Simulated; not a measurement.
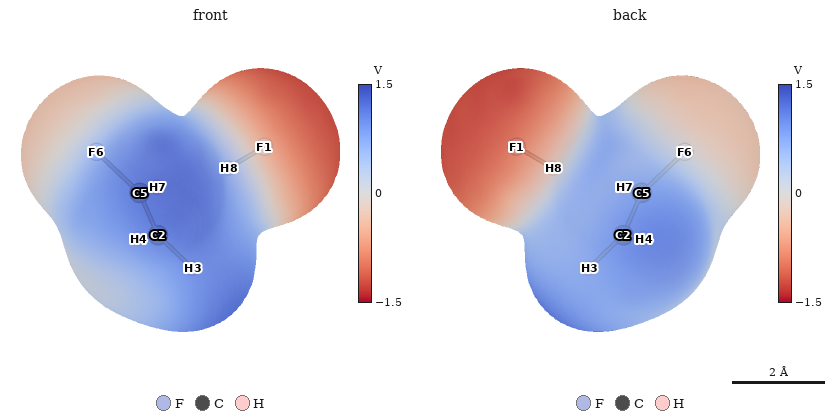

HF···C$_{2}$H$_{3}$F. The electrostatic potential painted on the density surface at 0.001 e/bohr³, seen from the front and from behind; red is negative and blue positive.

The product side of a reaction path; geometry: PBE0-D4/def2-TZVP.

All numbers below come from RKS PBE0-D4/def2-TZVPP.

The calculation's input:

```
crystal:
  periodic: [false, false, false]
  atoms:
    - {symbol: F, position_ang: [-2.058340, 0.273997, 1.240430]}
    - {symbol: C, position_ang: [0.304320, -0.710842, -0.421508]}
    - {symbol: H, position_ang: [-0.421727, -0.960931, -1.183333]}
    - {symbol: H, position_ang: [0.704682, -1.496397, 0.206985]}
    - {symbol: C, position_ang: [0.720441, 0.539219, -0.312535]}
    - {symbol: F, position_ang: [1.632730, 0.907223, 0.580747]}
    - {symbol: H, position_ang: [0.376351, 1.372370, -0.916548]}
    - {symbol: H, position_ang: [-1.258557, 0.075360, 0.805862]}
basis:
  gaussian: {orbitals: def2-TZVPP}
hamiltonian: {xc: pbe0, dispersion: d4}
output: {orbitals: {seedname: orbitals}}
```

Command:

```sh
dft run in.yaml --threads 2 --pin off --events-out ev --progress --plain --max-ram 4352MiB
```

> Where is the surface potential most negative and most positive?

The most negative region (about −1.3 V) lies over F1, the most positive (about +1.3 V) over H7.

Timing: the PBE0-D4/def2-TZVPP run behind this (8 atoms in its input) took 2 s (wall time) on 2 threads of Arm Neoverse V1. The host was shared, so the time is rough. The program was a development build.
